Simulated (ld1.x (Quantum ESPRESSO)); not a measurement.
**Run report: Ba, pseudopotential generation**

- system: barium (Ba, Z = 56), core [Xe], reference valence 5d1 6s1 6p0, valence charge 2.
- method: ultrasoft potential, LDA (PZ), scalar-relativistic, made with ld1.x (Quantum ESPRESSO) 7.5

### The input
```
 &input
   title='Ba', zed=56., rel=1, dft='PZ', iswitch=3,
   config='[Xe] 4f-2 5d1 6s1 6p0',
   nld=4, rlderiv=4.55, eminld=-2.0, emaxld=5.0, deld=0.02
 /
 &inputp
   pseudotype=3, tm=.true., lloc=-1, rcloc=3.80,
   nlcc=.true., rcore=2.70,
   which_augfun='PSQ', rmatch_augfun_nc=.true.,
   file_pseudopw='Ba.UPF', file_wfcaegen='ae.wfc', file_wfcncgen='nc.wfc', file_beta='beta', file_chi='chi', file_wfcusgen='us.wfc'
 /
8
6S  1  0   1.00   0.00  2.80  3.65  0.0
6S  1  0   0.00   2.25  2.80  3.65  0.0
6P  2  1   0.00   0.00  2.85  3.95  0.0
6P  2  1   0.00   3.20  2.85  3.95  0.0
5D  3  2   1.00   0.00  2.15  3.00  0.0
5D  3  2   0.00   4.40  2.15  3.00  0.0
4F  4  3  -2.00  -0.15  3.80  4.20  0.0
4F  4  3  -2.00   2.35  3.80  4.20  0.0
 &test
   configts(1)='5d1 6s1 6p0'
 /
```

Command:
```bash
ld1.x < Ba.in > Ba.out
```

### The program's output
```
     Program LD1 v.7.5
     --------------------------- All-electron run ----------------------------

     Ba
     scalar relativistic calculation

     atomic number is 56.00
     dft =PZ   lsd =0 sic =0 latt =0  beta=0.20 tr2=1.0E-14
     Exchange-correlation= PZ
                           (   1   1   0   0   0   0   0)
     mesh =1251 r(mesh) =  99.44933 a.u. xmin = -7.00 dx = 0.01250
     1 Ry =  13.60569312 eV, c = 137.03599908

     n l     nl                  e(Ry)          e(Ha)          e(eV)
     1 0     1S 1( 2.00)     -2735.5940     -1367.7970    -37219.6526
     2 0     2S 1( 2.00)      -432.3852      -216.1926     -5882.9001
     2 1     2P 1( 6.00)      -387.9173      -193.9586     -5277.8834
     3 0     3S 1( 2.00)       -91.1607       -45.5804     -1240.3049
     3 1     3P 1( 6.00)       -76.9034       -38.4517     -1046.3236
     4 0     4S 1( 2.00)       -17.7851        -8.8926      -241.9792
     4 1     4P 1( 6.00)       -13.1812        -6.5906      -179.3393
     3 2     3D 1(10.00)       -56.1392       -28.0696      -763.8125
     5 0     5S 1( 2.00)        -2.3931        -1.1965       -32.5593
     5 1     5P 1( 6.00)        -1.2975        -0.6487       -17.6531
     4 2     4D 1(10.00)        -6.4950        -3.2475       -88.3692
     5 2     5D 1( 1.00)        -0.1083        -0.0541        -1.4729
     6 0     6S 1( 1.00)        -0.2161        -0.1081        -2.9402
     6 1     6P 1( 0.00)        -0.0785        -0.0392        -1.0678

     final scf error:  7.0E-15 reached in  30 iterations

     Etot =  -16258.524760 Ry,   -8129.262380 Ha, -221208.498522 eV

     Ekin =   17159.884818 Ry,    8579.942409 Ha,  233472.126857 eV
     Encl =  -39358.271613 Ry,  -19679.135806 Ha, -535496.565417 eV
     Eh   =    6322.323672 Ry,    3161.161836 Ha,   86019.595710 eV
     Exc  =    -382.461637 Ry,    -191.230819 Ha,   -5203.655671 eV

     normalization and overlap integrals

     s(1S/1S) =  1.000000  <r> =   0.0256  <r2> =    0.0009  r(max) =   0.0164
     s(2S/2S) =  1.000000  <r> =   0.1098  <r2> =    0.0142  r(max) =   0.0930
     s(2P/2P) =  1.000000  <r> =   0.0962  <r2> =    0.0113  r(max) =   0.0742
     s(3S/3S) =  1.000000  <r> =   0.2924  <r2> =    0.0977  r(max) =   0.2657
     s(3P/3P) =  1.000000  <r> =   0.2903  <r2> =    0.0977  r(max) =   0.2624
     s(4S/4S) =  1.000000  <r> =   0.6742  <r2> =    0.5132  r(max) =   0.6217
     s(4P/4P) =  1.000000  <r> =   0.7160  <r2> =    0.5833  r(max) =   0.6535
     s(3D/3D) =  1.000000  <r> =   0.2667  <r2> =    0.0840  r(max) =   0.2148
     s(5S/5S) =  1.000000  <r> =   1.6398  <r2> =    3.0283  r(max) =   1.4728
     s(5P/5P) =  1.000000  <r> =   1.9350  <r2> =    4.2641  r(max) =   1.6689
     s(4D/4D) =  1.000000  <r> =   0.8010  <r2> =    0.7457  r(max) =   0.6957
     s(5D/5D) =  1.000000  <r> =   3.8700  <r2> =   18.6816  r(max) =   2.6173
     s(6S/6S) =  1.000000  <r> =   4.9089  <r2> =   27.3772  r(max) =   4.1564
     s(6P/6P) =  1.000000  <r> =   6.8072  <r2> =   53.0404  r(max) =   5.6811

     ------------------------ End of All-electron run ------------------------

     --------------------- Generating US pseudopotential ---------------------

      Generating local potential from pseudized AE potential:
      Matching radius rcloc =   3.8000

      Local pseudo, rcloc= 3.761 Estimated cut-off energy=     1.72 Ry

      Computing core charge for nlcc:

       r > 2.72 : true rho core
       r < 2.72 : rho core = a sin(br)/r    a=   1.33  b=   0.99

      Integrated core pseudo-charge :   4.74
      Wfc-us  6S rcutus= 3.668  Estimated cut-off energy=     9.00 Ry
      Wfc-us  6S rcutus= 3.668  Estimated cut-off energy=     7.15 Ry
      Wfc-us  6P rcutus= 3.954  Estimated cut-off energy=    10.70 Ry
      Wfc-us  6P rcutus= 3.954  Estimated cut-off energy=    10.30 Ry
      Wfc-us  5D rcutus= 3.003  Estimated cut-off energy=    12.43 Ry
      Wfc-us  5D rcutus= 3.003  Estimated cut-off energy=    13.84 Ry
      Wfc-us  4F rcutus= 4.156  Estimated cut-off energy=     8.07 Ry
      Wfc-us  4F rcutus= 4.156  Estimated cut-off energy=    15.11 Ry

      Problem with multipole  7  3:  7  3 l3=  6     -0.0000646
      Problem with multipole  7  3:  8  3 l3=  4      0.0000191
      Problem with multipole  7  3:  8  3 l3=  6      0.0002693
      Problem with multipole  8  3:  8  3 l3=  6      0.0000461

     Q pseudized with Bessel functions
     Expected ecutrho=     113.2939 due to l1=  2   l2=  2

       Warning: n=1, l=0 expected 0 nodes, found 1
       Setting wfc to zero for this iteration
       (This warning will only be printed once per wavefunction)

 %%%%%%%%%%%%%%%%%%%%%%%%%%%%%%%%%%%%%%%%%%%%%%%%%%%%%%%%%%%%%%%%%%%%%%%%%%%%%%
     Error in routine chargeps (1):
     negative rho
 %%%%%%%%%%%%%%%%%%%%%%%%%%%%%%%%%%%%%%%%%%%%%%%%%%%%%%%%%%%%%%%%%%%%%%%%%%%%%%

     stopping ...
```

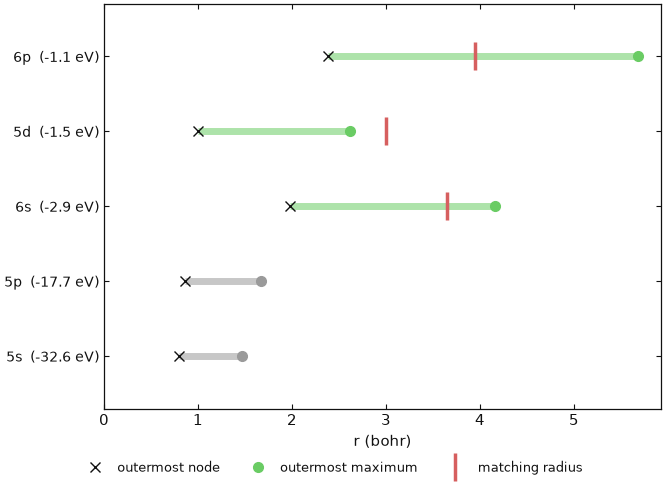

Outer shells of the all-electron reference atom: each bar runs from the outermost node (or the nucleus) to the outermost maximum of u(r); the tick is the radius chosen for the pseudo-wave. Shells without a tick have no pseudo-wave of their own. Levels, nodes and maxima are from ld1.x, scalar-relativistic.

- Radii against the shells: 6s: 3.65 bohr, between node and maximum; 5d: 3.00 bohr, outside the maximum; 6p: 3.95 bohr, between node and maximum.

### Outcome

| quantity | value |
| --- | --- |
| outcome | ended with an error |
| hardware | 1 CPU thread, shared host |

### Diagnosis

The generator stopped with the message “chargeps: negative rho”. In words: the spherical valence density built from the smooth waves and the augmentation charge turned negative at some radius.

Timing: the calculation behind this lasted 0.19 s of wall time on one thread (processor not recorded).
